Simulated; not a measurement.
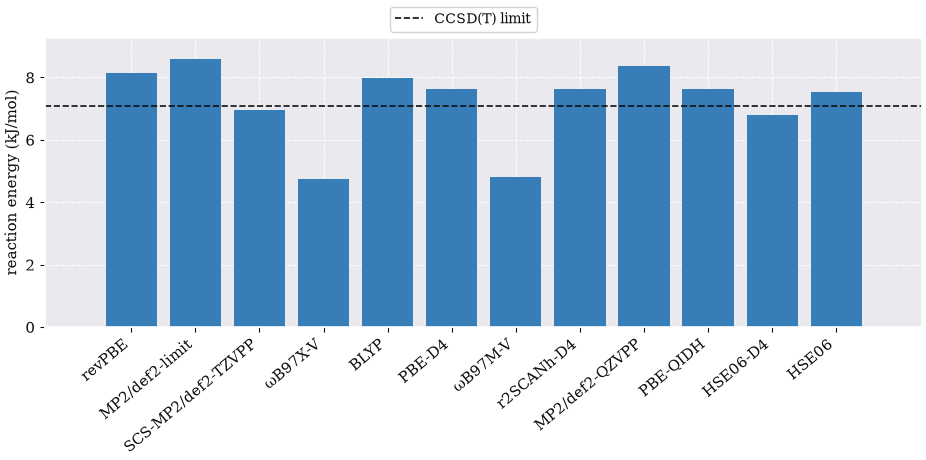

Electronic reaction energy of C₂H₆ClGeN (C[N](C)[Ge][Cl]) [singlet] + GaNH₂Br₂ ([NH2][Ga]([Br])[Br]) → GeNH₂Cl ([NH2][Ge][Cl]) [singlet] + C₂H₆Br₂GaN (C[N](C)[Ga]([Br])[Br]) (SMILES in brackets) at several levels (functionals in def2-TZVPP unless a basis is named), isolated molecules at PBE0-D4 triple-zeta geometries, minima by their frequencies, no zero-point or thermal terms. The line is frozen-core CCSD(T) at the basis limit (MP2 extrapolated from triple and quadruple zeta, plus CCSD(T) less MP2 in a smaller set). PBE-QIDH holds a correlation term that converges slowly with the basis, so part of the distance to the limit is basis error. No dispersion term is added to revPBE, BLYP, PBE-QIDH and HSE06. The distance of SCS-MP2/def2-TZVPP and MP2/def2-QZVPP to the limit includes basis error.

What range do the values span, the line included?

From 4.7 kJ/mol (ωB97X-V) to 8.6 kJ/mol (MP2/def2-limit).

Give the values.

```tsv
level	kJ/mol	less CCSD(T) limit
revPBE	8.1	1.1
MP2/def2-limit	8.6	1.5
SCS-MP2/def2-TZVPP	7.0	−0.1
ωB97X-V	4.7	−2.3
BLYP	8.0	0.9
PBE-D4	7.6	0.5
ωB97M-V	4.8	−2.3
r2SCANh-D4	7.6	0.5
MP2/def2-QZVPP	8.4	1.3
PBE-QIDH	7.6	0.5
HSE06-D4	6.8	−0.3
HSE06	7.5	0.4
CCSD(T) limit	7.1	0.0
```

Note: no scalar relativity up to krypton; outer-core shells are correlated without core-valence functions, which makes the correlated values less sure; one conformer of each flexible molecule.
